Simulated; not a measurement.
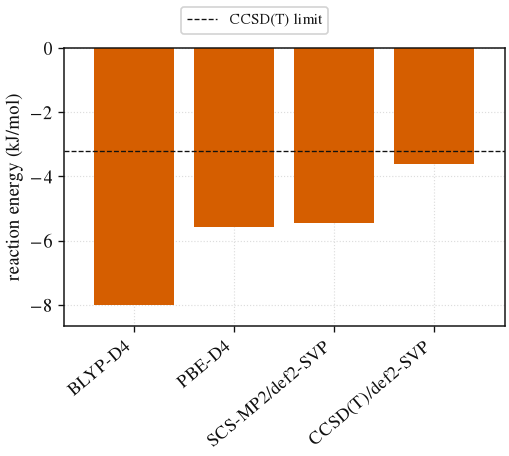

Electronic reaction energy of CH₇BFGeN (B[NH][GeH]([CH3])[F]) + CH₅NSi (C1N[SiH2]1) → CH₆BNSi (BN1C[SiH2]1) + CH₆FGeN ([CH3][GeH]([NH2])[F]) (SMILES in brackets) at several levels (functionals in def2-TZVPP unless a basis is named), isolated molecules at PBE0-D4 triple-zeta geometries, minima by their frequencies, no zero-point or thermal terms. The line is frozen-core CCSD(T) at the basis limit (MP2 extrapolated from triple and quadruple zeta, plus CCSD(T) less MP2 in a smaller set). The distance of SCS-MP2/def2-SVP and CCSD(T)/def2-SVP to the limit includes basis error.

Question: What range do the values span, the line included?

Answer: From −8.0 kJ/mol (BLYP-D4) to −3.2 kJ/mol (CCSD(T) limit).

Question: Give the values.

Answer:
| level | kJ/mol | less CCSD(T) limit |
| --- | --- | --- |
| BLYP-D4 | −8.0 | −4.8 |
| PBE-D4 | −5.6 | −2.4 |
| SCS-MP2/def2-SVP | −5.5 | −2.3 |
| CCSD(T)/def2-SVP | −3.6 | −0.4 |
| CCSD(T) limit | −3.2 | 0.0 |

Note: no scalar relativity up to krypton; outer-core shells are correlated without core-valence functions, which makes the correlated values less sure; one conformer of each flexible molecule.
